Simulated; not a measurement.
# (ZnSe)1(BeTe)2 [001] superlattice, started as zinc blende: phonon inputs changed

Wanted: the effect of changed and faulty phonon settings on (ZnSe)1(BeTe)2 [001] superlattice, started as zinc blende.

Main program and level: unnamed code; DFT PBEsol, scalar-relativistic, plane waves, PAW.

The structure was built from a prototype and need not be the compound's stable phase.

In doubt: the program warns that the response may not be converged on this k-mesh, which bears on the force constants and all frequencies.

### 1. Starting point

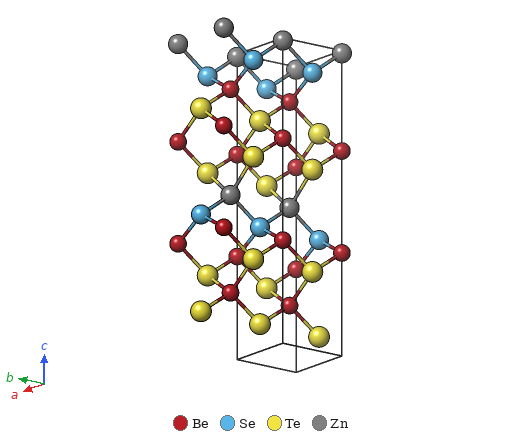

Start, viewed from a free direction; beryllium red, selenium blue, tellurium yellow, zinc grey. 1×2×1 cells are drawn. This picture shows the conventional cell, with its axes. Some periodic images of atoms are drawn too.

### 2. Zone-centre response

The cell comes from relaxations at this level that are not shown. The zone centre is the only wavevector solved here; it holds the modes that light can see, as far as symmetry allows. The response to a homogeneous field gives the Born charges and the dielectric tensor, and its change with displacement the Raman tensors.

Input file input.yaml:

```yaml
crystal:
  lattice:
    - [2.807691952, 2.807691952, 0.0]
    - [-2.7953124722, 2.7953124722, 0.0]
    - [2.8015022121, 0.0061897399, 8.4436693613]
  atoms:
    - { symbol: Be, position: [0.3374288838, 0.6625711162, 0.3251422324] }
    - { symbol: Be, position: [0.671077023, 0.328922977, 0.6578459541] }
    - { symbol: Se, position: [0.4065367245, 0.0934632755, 0.1869265511] }
    - { symbol: Te, position: [0.7543838007, 0.7456161993, 0.4912323986] }
    - { symbol: Te, position: [0.0894195403, 0.4105804597, 0.8211609193] }
    - { symbol: Zn, position: [-0.0088459722, 0.0088459722, 0.0176919444] }
kpoints:
  mp_grid: { grid: [8, 8, 8] }
hamiltonian:
  xc: pbesol
scf:
  occupations: { method: fixed }
output:
  eigenvalues: true
phonons:
  method: dfpt
  dielectric: true
  rigid_motions: translations
  raman: true
```

Run with:

```console
dft run input.yaml --threads 4 --pin off --max-ram 14336MiB --backend cpu --events-out ev --progress --plain --runs-dir out
```

Numbers of over 12 decimals in the logs are rounded to 6 here.

What it wrote:

```text
Warning: crystal.symmetry: narrowed to the stabiliser of the run's FFT grids — unitary ops 4 → 1. A phonons.method: dfpt run fills in the rows of the dynamical matrix that it does not solve by its symmetry operations, which is exact only for operations that map its FFT grids onto themselves: filled in by any other, the frequencies could depend on the order in which like atoms are typed, or, by more than the grids' own error, on where the crystal sits among the grids' points. Excluded: 3 operations. The run can therefore solve more perturbations, solve them on more k-points, or both, and cost more. [rest of the remark cut]
Engine: dft, aarch64-unknown-linux-gnu
Pseudopotentials: kind: paw
Pseudopotential: Be, paw, valence charge 2, recommended cutoff 420 eV (normal), Be.paw
Pseudopotential: Se, paw, valence charge 16, recommended cutoff 420 eV (normal), Se.paw
Pseudopotential: Te, paw, valence charge 16, recommended cutoff 420 eV (normal), Te.paw
Pseudopotential: Zn, paw, valence charge 12, recommended cutoff 420 eV (normal), Zn.paw
Functional definition: PBEsol
  exchange = pbesol_x
  correlation = pbesol_c
Crystal: 6 atoms, lattice volume = 132.538 Å³
Basis set: ecut = 420 eV, 2613 PW (Γ), exchange–correlation on 54×54×120 points (8 copies of the dense FFT grid, shifted against one another)
Bands: 39, of which v1, the nominal top of the filled ones, is band 32 counted from 1 (31 counted from 0)
Symmetry: 4 space group operations
k-points: 260 of 512 (irreducible under 1 space group operation, time reversal used)
Non-local potential: Be, projectors of the file, l = 0: 2, l = 1: 2, l = 2: 1
Non-local potential: Se, projectors of the file, l = 0: 2, l = 1: 2, l = 2: 3, l = 3: 1
Non-local potential: Te, projectors of the file, l = 0: 2, l = 1: 2, l = 2: 2, l = 3: 2
Non-local potential: Zn, projectors of the file, l = 0: 2, l = 1: 2, l = 2: 3, l = 3: 1
PAW form: soft (Blöchl's): semilocal exchange-correlation on the pseudo side does not see the compensation charge
PAW frozen core: Be, regenerated for the run's functional, and the local potential with it (the file was generated under x = pbe(κ = 0.804, μ = 0.219515), c = pbe(β = 0.066725))
PAW frozen core: Se, regenerated for the run's functional, and the local potential with it (the file was generated under x = pbe(κ = 0.804, μ = 0.219515), c = pbe(β = 0.066725))
PAW frozen core: Te, regenerated for the run's functional, and the local potential with it (the file was generated under x = pbe(κ = 0.804, μ = 0.219515), c = pbe(β = 0.066725))
PAW frozen core: Zn, regenerated for the run's functional, and the local potential with it (the file was generated under x = pbe(κ = 0.804, μ = 0.219515), c = pbe(β = 0.066725))
PAW one-centre angular grid: Be, 110 points (default); XC on 64 Gauss nodes
PAW one-centre angular grid: Se, 590 points (default); XC on 64 Gauss nodes
PAW one-centre angular grid: Te, 590 points (default); XC on 64 Gauss nodes
PAW one-centre angular grid: Zn, 590 points (default); XC on 64 Gauss nodes
Initial density: superposition of atomic densities (neutral atoms: chi_scale 0, normalization atom), corrected by the library's trained network
Initial wavefunctions: pseudopotential atomic-orbital guess
Functional: x = pbesol(κ = 0.804, μ = 0.123457), c = pbesol(β = 0.046)
SCF iter   1: F=—  HF=-22691.571097 eV  |F-HF|=—  |Δ(HF+E_count)|=         —  Δρ=2.80e-3  dr2=1.29e-2  ethr=1.77e-3  ⟨swp⟩=5.3  Hψ=37357  notcnv=0  defer=1183
preconditioner: auto → Resta (q_TF=auto, 2.417 Å⁻¹)  ε∞=4.6  [insulator: Δε(μ)=1.773 eV  Ē_g=9.911 eV  n_scr=34 (ndim 8)  ℏωp=18.8 eV  f_vac=0.027  ε∞_Penn≈4.6]
SCF iter   2: F=—  HF=-22691.567379 eV  |F-HF|=—  |Δ(HF+E_count)|=   3.72e-3  Δρ=1.10e-3  dr2=2.23e-3  ethr=2.02e-5  ⟨swp⟩=2.4  Hψ=16528  notcnv=0  defer=1300
SCF iter   3: F=—  HF=-22691.567026 eV  |F-HF|=—  |Δ(HF+E_count)|=   3.52e-4  Δρ=7.50e-4  dr2=7.14e-4  ethr=3.49e-6  ⟨swp⟩=2.6  Hψ=16109  notcnv=0  defer=1300
SCF iter   4: F=—  HF=-22691.566879 eV  |F-HF|=—  |Δ(HF+E_count)|=   1.47e-4  Δρ=2.58e-4  dr2=1.25e-4  ethr=1.12e-6  ⟨swp⟩=2.0  Hψ=13643  notcnv=0  defer=1299
SCF iter   5: F=—  HF=-22691.566897 eV  |F-HF|=—  |Δ(HF+E_count)|=   1.80e-5  Δρ=9.33e-5  dr2=2.09e-5  ethr=1.96e-7  ⟨swp⟩=2.0  Hψ=13174  notcnv=0  defer=1082
SCF iter   6: F=—  HF=-22691.566909 eV  |F-HF|=—  |Δ(HF+E_count)|=   1.13e-5  Δρ=3.92e-5  dr2=1.97e-6  ethr=3.27e-8  ⟨swp⟩=2.0  Hψ=13790  notcnv=0  defer=839
SCF iter   7: F=—  HF=-22691.566907 eV  |F-HF|=—  |Δ(HF+E_count)|=   1.78e-6  Δρ=1.19e-5  dr2=2.29e-7  ethr=3.07e-9  ⟨swp⟩=2.0  Hψ=17941  notcnv=0  defer=697
SCF iter   8: F=—  HF=-22691.566907 eV  |F-HF|=—  |Δ(HF+E_count)|=   7.59e-8  Δρ=4.18e-6  dr2=2.64e-8  ethr=3.57e-10  ⟨swp⟩=2.0  Hψ=17932  notcnv=0  defer=697
SCF iter   9: F=—  HF=-22691.566907 eV  |F-HF|=—  |Δ(HF+E_count)|=   3.35e-8  Δρ=8.96e-7  dr2=1.73e-9  ethr=4.13e-11  ⟨swp⟩=2.0  Hψ=17879  notcnv=0  defer=697
SCF iter  10: F=—  HF=-22691.566907 eV  |F-HF|=—  |Δ(HF+E_count)|=   1.44e-9  Δρ=3.77e-7  dr2=2.12e-10  ethr=2.71e-12  ⟨swp⟩=2.0  Hψ=13593  notcnv=0  defer=697
SCF iter  11: F=-22691.566907 eV  HF=-22691.566907 eV  |F-HF|=0.00e0  |Δ(HF+E_count)|=  1.16e-10  Δρ=9.79e-8  dr2=2.16e-11  ethr=1.00e-12  ⟨swp⟩=14.7  Hψ=67907  notcnv=0
SCF 1 converged in 11 iterations: F = -22691.566907 eV  dr2 = 2.16e-11
  greatest PAW one-centre occupation: 1.000 electrons in one spin orbital (limit 2), on the Se atom at site 2 (counted from 0), in its partial waves of l = 2
NSCF: frozen V_eff on 4 k-points
DFPT response loops at Γ: preconditioner auto → Resta (q_TF=auto, 2.417 Å⁻¹)  ε∞=5.8 (no band partly filled); β = 1.00, the filter's whole step (`scf.mixing.beta` (0.50) is not read by the response loops at its default; to damp them type it under 1.00, their step now; it binds the ground state too); Broyden in place of MSR1
── the response to a field inside a basis, on 10×10×8 k-points: an SCF that follows is theirs, and a resumed run solves both again ──
Bands: 33, of which v1, the nominal top of the filled ones, is band 32 counted from 1 (31 counted from 0)
k-points: 400
Initial density: handed on by an earlier stage of this run
Initial wavefunctions: pseudopotential atomic-orbital guess (no wavefunctions were taken with the density)
Eigensolver: Dense (400 Hₖ)
SCF iter   1: F=—  HF=-22691.516430 eV  |F-HF|=—  |Δ(HF+E_count)|=         —  Δρ=1.99e-4  dr2=2.10e-5  ethr=1.00e-1
preconditioner: auto → Resta (q_TF=auto, 2.417 Å⁻¹)  ε∞=6.0  [insulator: Δε(μ)=2.064 eV  Ē_g=8.412 eV  n_scr=34 (ndim 8)  ℏωp=18.8 eV  f_vac=0.023  ε∞_Penn≈6.0]
SCF iter   2: F=—  HF=-22691.516443 eV  |F-HF|=—  |Δ(HF+E_count)|=   1.34e-5  Δρ=1.18e-4  dr2=8.47e-6  ethr=3.29e-8
SCF iter   3: F=—  HF=-22691.516448 eV  |F-HF|=—  |Δ(HF+E_count)|=   5.26e-6  Δρ=2.41e-5  dr2=5.39e-7  ethr=1.32e-8
SCF iter   4: F=—  HF=-22691.516448 eV  |F-HF|=—  |Δ(HF+E_count)|=   1.21e-7  Δρ=8.90e-6  dr2=1.28e-7  ethr=8.43e-10
SCF iter   5: F=—  HF=-22691.516448 eV  |F-HF|=—  |Δ(HF+E_count)|=   7.05e-8  Δρ=6.41e-6  dr2=5.36e-8  ethr=2.00e-10
SCF iter   6: F=—  HF=-22691.516448 eV  |F-HF|=—  |Δ(HF+E_count)|=   1.38e-9  Δρ=1.36e-6  dr2=3.65e-9  ethr=8.37e-11
SCF iter   7: F=—  HF=-22691.516448 eV  |F-HF|=—  |Δ(HF+E_count)|=   3.34e-9  Δρ=5.27e-7  dr2=3.39e-10  ethr=5.71e-12
SCF iter   8: F=-22691.516448 eV  HF=-22691.516448 eV  |F-HF|=3.27e-11  |Δ(HF+E_count)|=  3.82e-10  Δρ=1.56e-7  dr2=3.05e-11  ethr=1.00e-12
SCF 1 converged in 8 iterations: F = -22691.516448 eV  dr2 = 3.05e-11
DFPT response loops at Γ: preconditioner auto → Resta (q_TF=auto, 2.417 Å⁻¹)  ε∞=5.4 (no band partly filled); β = 1.00, the filter's whole step (`scf.mixing.beta` (0.50) is not read by the response loops at its default; to damp them type it under 1.00, their step now; it binds the ground state too); Broyden in place of MSR1
DFPT response loops at Γ: mixed as the last ones told, above
WARN: field response: ε∞ stands inside a basis, on 10×10×8 points; the force constants stand on the 8×8×8 k-mesh, whose period is 11.15 times the interband length at k = (0.0000, 0.0000, 0.0000), direct gap 1.866 eV, under 14: take them and everything formed from them as unconverged, and compare with a denser kpoints.mp_grid
SCF converged after 11 iterations
Free energy (F): -22691.566907 eV
Harris-Foulkes:  -22691.566907 eV  (|F-HF|=0.00e0)
Internal energy: -22691.566907 eV  (E = F + TS)
E sigma→0 (E₀):  -22691.566907 eV
Fermi energy:    7.608591 eV
--- Per-component energies (eV) ---
  E_band       = -911.564436
  E_kinetic    = 651.340538
  E_local      = -7425.520799  (includes V_loc(G=0)·N_el)
  E_nonlocal   = -583.808808
  E_hartree    = 3894.741402
  E_xc         = -524.441742
  E_vxc        = -400.101491  (∫ρ·V_xc dr)
  E_paw        = -12943.480671  (= ΣΔE_a)
  E_vpaw       = -942.955253  (= ΣTr[D̂ρ^β])
  E_aug_tail   = -0.001343  (compensation charges beyond the density's cutoff)
  E_ewald      = -5762.969982
  E_core_change = 2.574498  (= ΣΔE_core)
  E_smearing   = -0.000000  (= −TS)
  E_closure    = -0.000000  (closes the sum)
  Σ components = -22691.566907   (vs F -22691.566907, Δ=0.00e0)
--- Band table (eV; the first three rows and the last of 260) ---
  k-point 0: bands = [... 28 lower, 5.6105, 7.1972, 7.3613, 7.6086, 9.4750, 9.7163, 10.3088, 10.8582, ... 3 higher]
  k-point 1: bands = [... 28 lower, 5.6617, 7.0178, 7.2862, 7.5459, 9.4682, 9.8162, 10.3661, 10.7854, ... 3 higher]
  k-point 2: bands = [... 28 lower, 5.7912, 6.5878, 7.0871, 7.3883, 9.4257, 10.0284, 10.3807, 10.8950, ... 3 higher]
  k-point 259: bands = [... 28 lower, 4.2077, 4.3869, 4.8080, 4.8863, 9.4682, 9.9463, 11.1200, 11.2753, ... 3 higher]
--- Phonons (Γ-DFPT): 18 representative perturbations + reference, on 260 of 512 k-points (Σ response iterations 70) ---
  ASR residual: 8.302e-5 → 0.000e0 eV/Å²; symmetrization residual: 2.234e-6 eV/Å²
  The last average, over the group as it would stand without the narrowing to the FFT grids, took up to 4.490e-6 eV/Å² of the zone centre's force constants
  ASR residual per site (eV/Å²): 7.64e-5 8.12e-5 3.25e-5 5.50e-5 8.30e-5 2.30e-5
  Γ frequencies (cm⁻¹): 0.00 0.00 0.00 68.19 71.35 86.67 99.41 133.49 154.27 189.53 208.36 219.09 383.07 439.37 443.38 463.87 479.59 523.38
  ε∞ (high-frequency dielectric tensor):
        7.511021    -0.049311    -0.000000
       -0.049311     7.511021     0.000000
       -0.000000     0.000000     7.619433
  ε⁰ (static dielectric tensor: ions relaxed, cell fixed):
        9.473952    -0.259891    -0.000000
       -0.259891     9.473952     0.000000
       -0.000000     0.000000     9.310198
  ε⁰ − ε∞ (ionic part):
        1.962931    -0.210581    -0.000000
       -0.210581     1.962931     0.000000
       -0.000000     0.000000     1.690765
  softest optical mode at Γ: 68.19 cm⁻¹; the repairs (sum rule, projections) moved no ω² at Γ by more than (2.49 cm⁻¹)²
  Born effective charges Z* (e; rows j = field, columns β = displacement):
    site 0:
         1.66578   -0.17654    0.00000
        -0.17654    1.66578    0.00000
         0.00000    0.00000    1.43194
    site 1:
         1.31189    0.07025    0.00000
         0.07025    1.31189    0.00000
        -0.00000   -0.00000    1.26520
    site 2:
        -2.03918    0.13150   -0.00000
         0.13150   -2.03918   -0.00000
        -0.00000    0.00000   -1.79758
    site 3:
        -1.36520   -0.03696   -0.00000
        -0.03696   -1.36520    0.00000
         0.00000    0.00000   -1.40588
    site 4:
        -1.41858   -0.03166    0.00000
        -0.03166   -1.41858    0.00000
        -0.00000   -0.00000   -1.61299
    site 5:
         1.84529    0.04340    0.00000
         0.04340    1.84529   -0.00000
         0.00000   -0.00000    2.11930
  Z* charge neutrality: 1.669e-2 e pre-enforcement
  solved inside a basis spanned on kpoints, on 10×10×8 k-points transformed towards the longest dipole: ε∞ is read to err by 3.5e-2, Z* by 2.1e-2 e (field_mesh: kpoints solves on kpoints); Z* is corrected for what the basis lacks
  Raman tensors (in the event stream and the table raman_tensors.tsv): an entry may err by 1.3e1 Å², one of the second-order susceptibility by 2.4e1 pm/V (basis, points and sum rule); their sum over the sites missed zero by 8.221e-4 Å² ahead of its enforcement
  optical modes at Γ without the LO–TO term, one row a degenerate level:
      ω (cm⁻¹)  modes    IR ((D/Å)²/amu)  static Raman (Å⁴/amu)  depolarisation
         68.19      1             0.0614                 9.5374           0.750
         71.35      1             0.0627                11.4270           0.750
         86.67      1             0.0068                 0.3760           0.750
         99.41      1             0.0317                 6.4813           0.750
        133.49      1             0.0769                 0.4358           0.455
        154.27      1             0.0256                72.5953           0.015
        189.53      1             1.0858                 1.8077           0.750
        208.36      1             1.7553                 4.5878           0.750
        219.09      1             2.7254                 8.6863           0.343
        383.07      1             8.0596                17.4486           0.750
        439.37      1             0.7390                69.5642           0.750
        443.38      1             6.5859               290.5350           0.750
        463.87      1            11.0618               204.6326           0.750
        479.59      1             9.8211               239.0226           0.418
        523.38      1             0.0546               204.3881           0.099
  optical modes at Γ + LO–TO along q̂ = [1.0000, 0.0000, 0.0000]:
      ω (cm⁻¹)  modes    IR ((D/Å)²/amu)  static Raman (Å⁴/amu)  depolarisation
         68.53      1             0.0515                 9.6857           0.750
         71.77      1             0.0500                10.9811           0.750
         86.70      1             0.0060                 0.3706           0.750
         99.55      1             0.0255                 6.7361           0.750
        133.49      1             0.0769                 0.4358           0.455
        154.27      1             0.0256                72.5953           0.015
        191.60      1             0.9558                 1.3566           0.750
        212.51      1             1.4877                 6.1888           0.750
        219.09      1             2.7254                 8.6863           0.343
        391.35      1             6.2822                 5.7849           0.750
        439.63      1             0.7295                71.2935           0.750
        448.44      1             7.8096               268.5370           0.750
        479.59      1             9.8211               239.0226           0.418
        482.58      1            12.0523               350.7951           0.750
        523.38      1             0.0546               204.3881           0.099
  optical modes at Γ + LO–TO along q̂ = [0.0000, 1.0000, 0.0000]:
      ω (cm⁻¹)  modes    IR ((D/Å)²/amu)  static Raman (Å⁴/amu)  depolarisation
         68.53      1             0.0515                 9.6857           0.750
         71.77      1             0.0500                10.9811           0.750
         86.70      1             0.0060                 0.3706           0.750
         99.55      1             0.0255                 6.7361           0.750
        133.49      1             0.0769                 0.4358           0.455
        154.27      1             0.0256                72.5953           0.015
        191.60      1             0.9558                 1.3566           0.750
        212.51      1             1.4877                 6.1888           0.750
        219.09      1             2.7254                 8.6863           0.343
        391.35      1             6.2822                 5.7849           0.750
        439.63      1             0.7295                71.2935           0.750
        448.44      1             7.8096               268.5370           0.750
        479.59      1             9.8211               239.0226           0.418
        482.58      1            12.0523               350.7951           0.750
        523.38      1             0.0546               204.3881           0.099
  optical modes at Γ + LO–TO along q̂ = [0.0000, 0.0000, 1.0000]:
      ω (cm⁻¹)  modes    IR ((D/Å)²/amu)  static Raman (Å⁴/amu)  depolarisation
         68.19      1             0.0614                 9.5374           0.750
         71.35      1             0.0627                11.4270           0.750
         86.67      1             0.0068                 0.3760           0.750
         99.41      1             0.0317                 6.4813           0.750
        133.96      1             0.0455                 0.3544           0.705
        154.40      1             0.0149                71.3988           0.016
        189.53      1             1.0858                 1.8077           0.750
        208.36      1             1.7553                 4.5878           0.750
        230.61      1             2.1977                10.7400           0.505
        383.07      1             8.0596                17.4486           0.750
        439.37      1             0.7390                69.5642           0.750
        443.38      1             6.5859               290.5350           0.750
        463.87      1            11.0618               204.6326           0.750
        501.27      1            10.2313               363.1323           0.382
        523.59      1             0.2142               196.3505           0.142
```

Wall time 58 min (4 threads of Arm Neoverse V2, shared host); peak memory 7.3 GiB.

Numbers from this step:

| Quantity | Value |
| --- | --- |
| gap on the k-mesh | 1.758 eV |
| volume per atom | 22.09 Å³ |
| sum-rule residual before enforcement | 8.30e-5 eV/Å² |
| miss of the charge sum rule | 0.01669 e |
| estimated error of the dielectric tensor | 0.03532 |
| estimated error of the Born charges | 0.02100 e |
| point group | mm2 |
| highest optical mode at the zone centre (no LO-TO term) | 523.4 cm⁻¹ |
| lowest optical zone-centre mode | 68.19 cm⁻¹ |
| mean high-frequency dielectric constant | 7.547 |
| largest Born charge (third of the trace) | -1.959 e |
| mean static dielectric constant | 9.419 |
| top of the zone-centre spectrum with the field | 523.6 cm⁻¹ |

[end of part 1 of 2]

[Logs are printed without paths, hosts, clocks, repeated set-up lines and the standing remarks that a program may print on its own settings, such as how far it seeks lower states.]

[Hosts, paths, dates, database ids (printed as entryN), source tags and the programs' standing remarks are cut or masked in the printed files.]
